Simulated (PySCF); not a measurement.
C₅H₉N

```xyz
15

C    -0.9326   -1.3002   -0.0299
C    -0.6279   -0.0094   -0.0054
C    -1.6516    1.0578   -0.2468
C     0.7410    0.4991    0.2667
C     1.9345   -0.1579   -0.3313
N     1.6882   -0.2316    1.0851
H    -0.2043   -2.0772    0.1388
H    -1.9353   -1.6383   -0.2243
H    -1.3371    1.6995   -1.0691
H    -1.7595    1.6809    0.6405
H    -2.6168    0.6220   -0.4889
H     0.7975    1.5733    0.4121
H     2.7816    0.4530   -0.6138
H     1.7819   -1.0317   -0.9541
H     1.3360   -1.1315    1.3986
```

Geometry: GFN2-xTB.

Theory: PBE0/pcSseg-1, SCF density, gas phase, non-relativistic (PySCF 2.14.0).

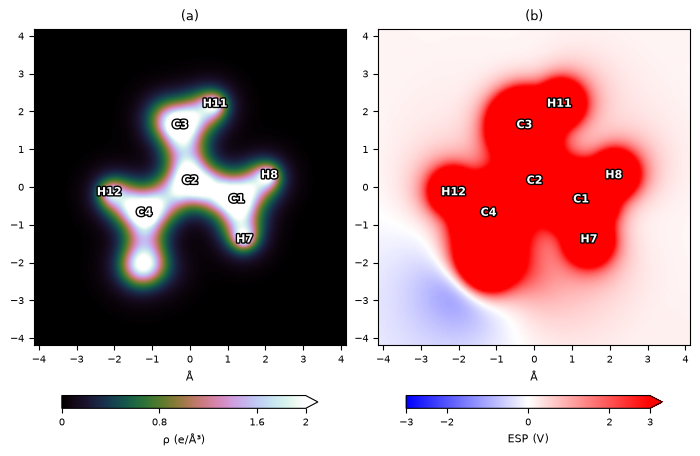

Figure 1. (a) total electron density; (b) molecular electrostatic potential on the plane of atoms C3, C2 and C4.

Question: Read the bonding off the picture.

Answer: Atoms in the plane: C and H. C–C (1.33 Å): the density is about 2.3 e/Å³ at the midpoint. C–C (1.49 Å): ρ is about 1.8 e/Å³ halfway. C–H (1.08 Å): ρ at the midpoint is about 2 e/Å³. In this plane, outside the dense part of the molecule, the potential is most negative (−1.0 V) near N6, which lies off the plane.

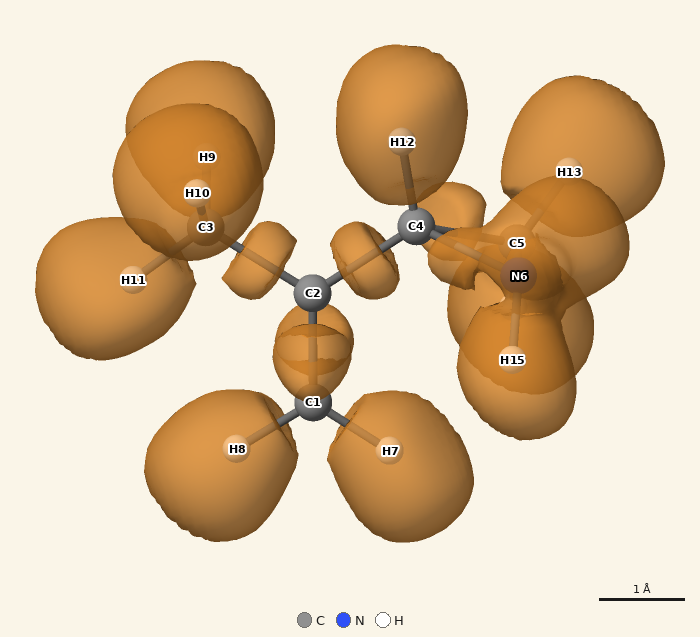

Figure 2. Isosurface of the ELF at 0.75 (orange), seen at a tilt. Core shells and regions of very low density are left out.

Question: Identify the bonds, lone pairs and shells in this picture.

Answer: The ELF exceeds this value in four regions between bonded C–C atoms (shared pairs), eight regions around hydrogen nuclei and one joined region spread over several atoms (H, N), in which their bonds and any lone pairs are merged.


C–C (1.33 Å): the ELF peaks at about 0.95 between the atoms (a short, multiple covalent bond). C–N (1.44 Å): the ELF peaks at about 0.85 between the atoms; a covalent bond.

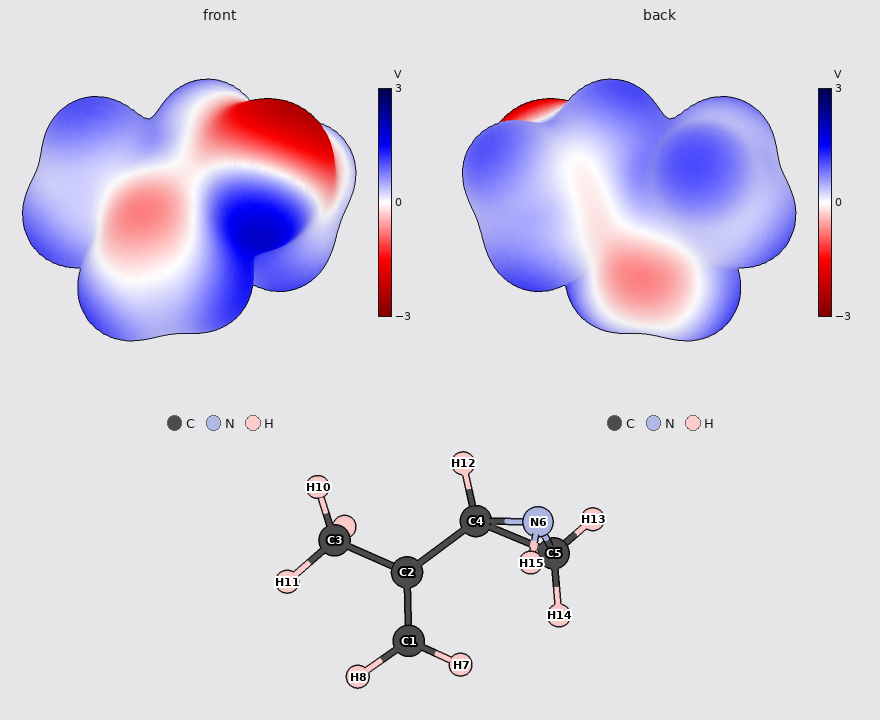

Figure 3. The molecular electrostatic potential painted on the density surface at 0.004 e/bohr³, seen from the front and from behind; red is negative and blue positive. The bare structure is drawn below in the same view.

Question: Describe the electrostatic potential map.

Answer: The most negative region (about −2.3 V) lies over N6, the most positive (about +1.9 V) over H15. N6 is a likely acceptor of a hydrogen bond.

The PBE0/pcSseg-1 NMR shielding run behind this (15 atoms in its input) took 65 s of wall time on one thread of Intel Xeon at 2.5 GHz, with a peak memory of 0.71 GiB. The host was shared, so the time is rough.
